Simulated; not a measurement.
AlPH6: several calculations on one system

Part 1: Relaxation

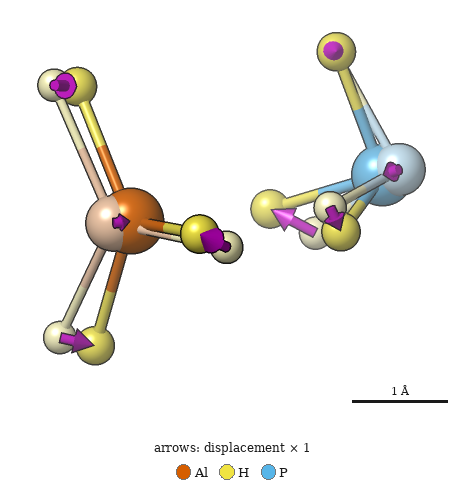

A relaxation of AlPH₆. The starting structure is drawn faded, the final one solid; purple arrows show the displacements, at their true length. The two geometries are superimposed by the best rigid fit.

A ball-and-stick model, seen at a tilt.

The run was meant to prepare an end point of a later path (reaction) calculation, from a guessed geometry; whether the relaxed structure still is that end point isn't judged here.

Method: RKS r2SCAN-D4/def2-SVP. Settings: no spin polarisation; force threshold 0.03 eV/Å; at most 50 steps.

### What did the optimiser do to the structure, and how much energy did it gain?

An H atom moves most after the best rigid fit: 0.54 Å. By element the largest moves are H 0.54 Å, P 0.24 Å, Al 0.19 Å. Near-neighbour distances that change, for instance: Al–P 3.472 → 3.208 Å, Al–H 2.334 → 2.272 Å, Al–H 1.569 → 1.594 Å, H–P 1.434 → 1.443 Å. The energy falls by 0.140 eV in 15 accepted moves (17 points after the start). Largest force component: 0.41 eV/Å at the start, 0.026 eV/Å at the end. The line search rejected the trial steps at points 5, 14 of the run, counted from 0. The forces were under the threshold at step 8 (counted from 0), but the run went on from there.

Part 2: Relaxation

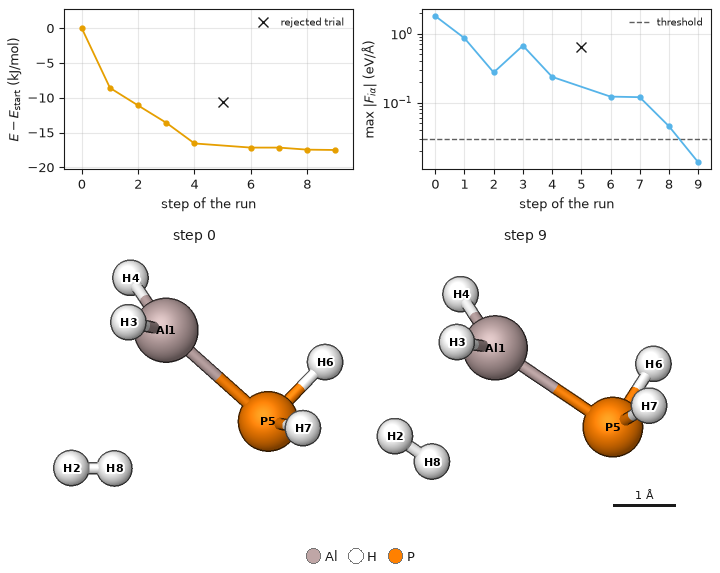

First and last geometry of a relaxation of AlPH6, with the history of the run. Style: ball-and-stick. Shown at a tilt.

The run was meant to prepare an end point of a later path (reaction) calculation, from a guessed geometry; whether the relaxed structure still is that end point isn't judged here.

Computed with an electronic-structure code, RKS r2SCAN-D4/def2-SVP.

Input
```yaml
crystal:
  periodic: [false, false, false]
  atoms:
    - { symbol: Al, position_ang: [0.043196, -0.614591, -0.295429] }
    - { symbol: H, position_ang: [0.076817, 0.298011, 2.306393] }
    - { symbol: H, position_ang: [1.382224, 0.207558, -0.549292] }
    - { symbol: H, position_ang: [-1.37002, -0.018003, -0.717475] }
    - { symbol: P, position_ang: [0.028616, -2.640536, 0.782728] }
    - { symbol: H, position_ang: [-0.571349, -3.373578, -0.283023] }
    - { symbol: H, position_ang: [1.37083, -3.035732, 0.480959] }
    - { symbol: H, position_ang: [-0.012614, -0.401028, 2.161139] }
basis:
  gaussian: { orbitals: def2-SVP }
hamiltonian:
  xc: r2scan
  dispersion: d4
relax:
  f_tol: 0.03
  max_steps: 50
```

Launched with:
```bash
dft run input.yaml --threads 1 --pin off --max-ram 2048MiB --backend cpu --events-out ev --progress --plain --runs-dir out
```

Q: Did the run converge, and what did it change?

A: It converged. The largest move after the best rigid fit is that of H2, 0.54 Å. Largest moves by element: H 0.54 Å, Al 0.29 Å, P 0.28 Å. Some distances before and after: Al1–H2 2.757 → 2.219 Å, Al1–H8 2.466 → 2.212 Å, Al1–P5 2.295 → 2.348 Å, H2–H8 0.720 → 0.767 Å. Among the angles between lasting bonds that change: Al1–P5–H7 98.0° → 94.0°, Al1–P5–H6 96.0° → 93.4°, H3–Al1–P5 122.4° → 119.8°. Over 8 accepted moves (9 points after the start) the energy falls by 17.5 kJ/mol. The largest force component goes from 1.8 to 0.014 eV/Å. The line search rejected the trial step at point 5 of the run, counted from 0. Cost: 30 s on 1 thread of Arm Neoverse V1 (shared host), peak memory 0.12 GiB.

Limits of the set-up: the start holds two separate molecules, 2.5 Å apart at their closest, whose relative position is a soft coordinate.

Part 3: Path

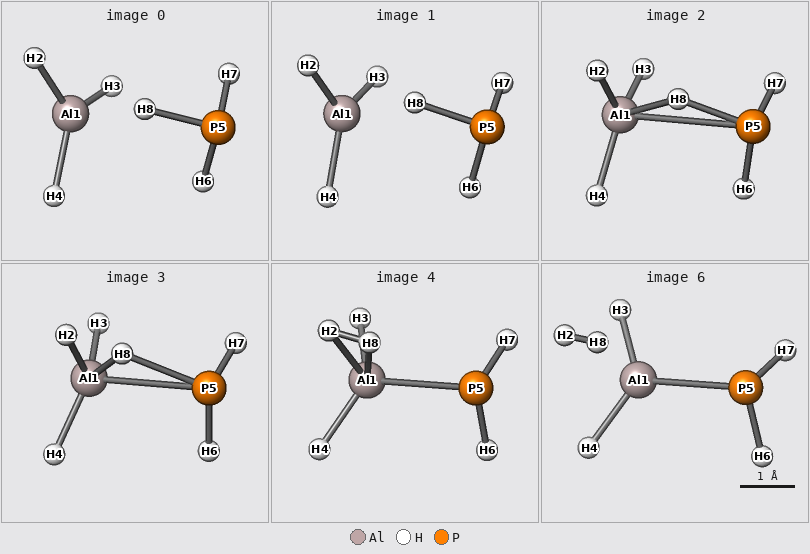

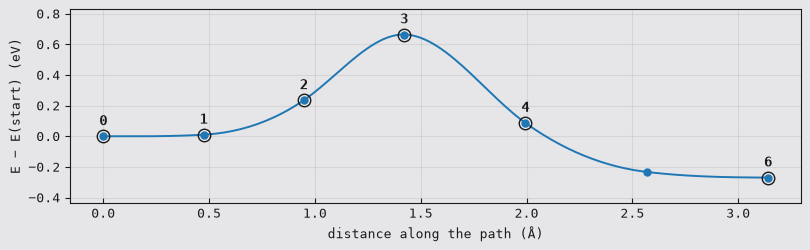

NEB run on AlPH6, made up at the start of AlH3 and PH3. Images are numbered from 0 (start) to 6 (end). Style: ball-and-stick. Shown at a tilt.

Theory: RKS r2SCAN-D4/def2-SVP. Settings: 5 movable images; climbing image; force threshold 0.03 eV/Å; iteration limit 60; starting path through a guess of the saddle point.

Question: Read off the barrier and say what moves.

Answer: Forward barrier 0.66 eV, backward barrier 0.93 eV, with image 3 at the top; the reaction energy is −0.27 eV. Breaking: Al1–H2 (1.59 → 1.71 at the top → 2.22 Å), P5–H8 (1.44 → 1.78 at the top → 3.02 Å). Forming: Al1–P5 (3.21 → 2.63 at the top → 2.35 Å), H2–H8 (2.43 → 1.12 at the top → 0.77 Å). The band is converged. At the top, the vibrational analysis gives one imaginary mode (1021i cm⁻¹), as a transition state must have.

Limits of the set-up: the start holds two separate molecules, 2.3 Å apart at their closest, whose relative position is a soft coordinate.

Cost: 2.2 min on 1 thread of Arm Neoverse V1 (shared host), peak memory 0.12 GiB.
